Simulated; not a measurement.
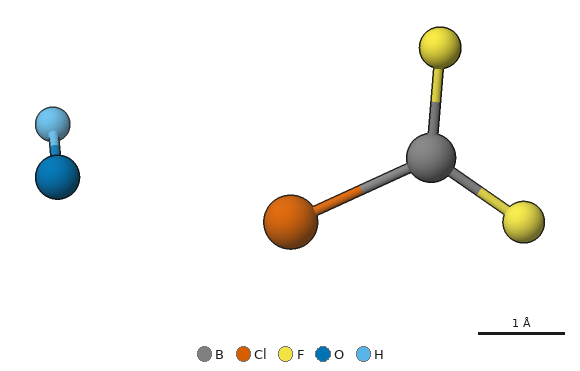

Starting structure of BHOClF2 (multiplicity 2). A ball-and-stick model, seen face on.

The run was meant to prepare an end point of a later path (reaction) calculation, from a guessed geometry; whether the relaxed structure still is that end point isn't judged here.

Computed with UKS PBE-D4/def2-SVP.

The input:
```yaml
crystal:
  periodic: [false, false, false]
  atoms:
    - { symbol: B, position_ang: [0.073166, -0.004381, -0.009669] }
    - { symbol: Cl, position_ang: [0.644147, -0.065243, 1.717319] }
    - { symbol: F, position_ang: [0.958167, 0.094972, -0.985463] }
    - { symbol: F, position_ang: [-1.217142, -0.054845, -0.283472] }
    - { symbol: O, position_ang: [-0.281811, 0.064635, 4.346797] }
    - { symbol: H, position_ang: [-0.690927, -0.836238, 4.341588] }
magnetization:
  spin_polarized: true
  initial_magnetization: 1
basis:
  gaussian: { orbitals: def2-SVP }
hamiltonian:
  xc: pbe
  dispersion: d4
relax:
  f_tol: 0.03
  max_steps: 50
```

Launched with:
```bash
dft run input.yaml --threads 2 --pin off --max-ram 3072MiB --backend cpu --events-out ev --progress --plain --runs-dir out
```

Q: What does the optimiser find from here?

A: After 26 accepted moves (28 points after the start) the energy has fallen by 39.3 kcal/mol. The largest force component goes from 1.1 to 0.022 eV/Å. The line search rejected the trial steps at points 2, 10 of the run, counted from 0. The atom that moves furthest after the best rigid fit is O5 (1.88 Å). By element the largest moves are O 1.88 Å, F 1.60 Å, H 1.53 Å, Cl 1.50 Å, B 1.11 Å. Among the contacts that change: B1–O5 4.371 → 1.451 Å, Cl2–O5 2.791 → 2.411 Å, B1–Cl2 1.820 → 2.136 Å, B1–F4 1.320 → 1.346 Å. New bonds form, among them: B1–O5 (4.37 → 1.45 Å). Bond angles that change, for instance: Cl2–B1–F3 119.6° → 108.1°. The run took 70 s on 2 threads of Arm Neoverse V1, with other jobs on the host, peak memory 0.2 GiB.

Step by step:

| step | E − E(0), kcal/mol | largest force component, eV/Å | note |
| --- | --- | --- | --- |
| 0 | 0.00 | 1.1350 |  |
| 1 | -0.53 | 0.6237 |  |
| 2 | -0.43 | 0.9950 | rejected |
| 3 | -1.03 | 0.4786 |  |
| 4 | -1.19 | 0.4704 |  |
| 5 | -1.27 | 0.3892 |  |
| 6 | -1.34 | 0.2622 |  |
| 7 | -1.69 | 0.4751 |  |
| 8 | -1.91 | 0.7958 |  |
| 9 | -2.47 | 0.4418 |  |
| 10 | -2.23 | 1.0409 | rejected |
| 11 | -2.87 | 0.3087 |  |
| 12 | -3.23 | 0.2248 |  |
| 13 | -3.57 | 0.4777 |  |
| 14 | -3.79 | 0.8664 |  |
| 15 | -4.56 | 0.7112 |  |
| 16 | -5.04 | 1.0501 |  |
| 17 | -5.68 | 0.9716 |  |
| 18 | -8.33 | 0.9200 |  |
| 19 | -13.97 | 0.9519 |  |
| 20 | -23.79 | 1.3912 |  |
| 21 | -36.12 | 1.1677 |  |
| 22 | -37.83 | 1.4204 |  |
| 23 | -39.03 | 0.4329 |  |
| 24 | -39.09 | 0.3990 |  |
| 25 | -39.24 | 0.1583 |  |
| 26 | -39.33 | 0.0457 |  |
| 27 | -39.34 | 0.0321 |  |
| 28 | -39.34 | 0.0219 |  |

The structure at the end:

```xyz
6

B    -0.1363    0.0675    1.0793
Cl    1.2496   -1.4326    1.7045
F     0.5150    0.9366    0.3026
F    -1.2252   -0.5563    0.5919
O    -0.1312    0.3776    2.4969
H    -0.7863   -0.1940    2.9519
```

The end point in the same view:

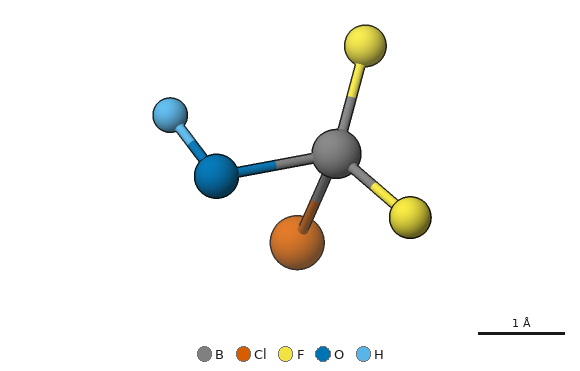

Limits of the set-up: the start holds two separate molecules, 2.8 Å apart at their closest, whose relative position is a soft coordinate.
